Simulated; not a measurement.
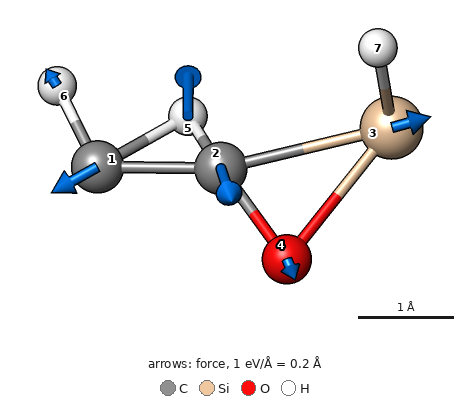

Starting geometry of C2H3OSi (charge −1) with the computed forces as blue arrows. A ball-and-stick model, seen at a tilt.



Theory: RKS PBE-D4/def2-SVPD.

The input:
```yaml
crystal:
  periodic: [false, false, false]
  atoms:
    - {symbol: C, position_ang: [-0.855685, 0.935348, -0.121867]}
    - {symbol: C, position_ang: [0.022852, -0.069153, -0.211235]}
    - {symbol: Si, position_ang: [1.581987, -1.061453, -0.377582]}
    - {symbol: O, position_ang: [-0.216723, -1.389198, -0.267398]}
    - {symbol: H, position_ang: [0.252523, 0.890236, -0.599080]}
    - {symbol: H, position_ang: [-0.509710, 1.961688, -0.082792]}
    - {symbol: H, position_ang: [1.906538, -1.127775, 1.142486]}
basis:
  gaussian: {orbitals: def2-SVPD}
total_charge: -1
hamiltonian: {xc: pbe, dispersion: d4}
relax: {f_tol: 0.03, max_steps: 250}
```

Command:
```bash
dft run in.yaml --threads 2 --pin off --events-out ev --progress --plain --max-ram 4352MiB
```

Is this structure relaxed? If not, where do the atoms go?

It isn't relaxed: the largest force vector, on H5, is 5.63 eV/Å. The final displacements run against the starting forces (cosine between the two patterns −0.32). The atom that moves furthest after the best rigid fit is H5 (1.79 Å). Largest moves by element: H 1.79 Å, C 0.48 Å, Si 0.33 Å, O 0.23 Å. Near-neighbour distances that change, for instance: C2–H5 1.060 → 2.151 Å, C1–H5 1.207 → 1.106 Å, Si3–O4 1.832 → 1.922 Å, C2–Si3 1.856 → 1.890 Å. Bonds break: C2–H5 (1.06 → 2.15 Å). Among the angles between lasting bonds that change: C2–C1–H5 48.9° → 121.5°, H5–C1–H6 75.9° → 118.3°, C1–C2–Si3 163.6° → 160.2°. The energy falls by 384.8 kJ/mol in 16 geometry steps. The largest force component goes from 4 to 0.029 eV/Å. The run took 34 s on 2 threads of Arm Neoverse V1, on a shared host.
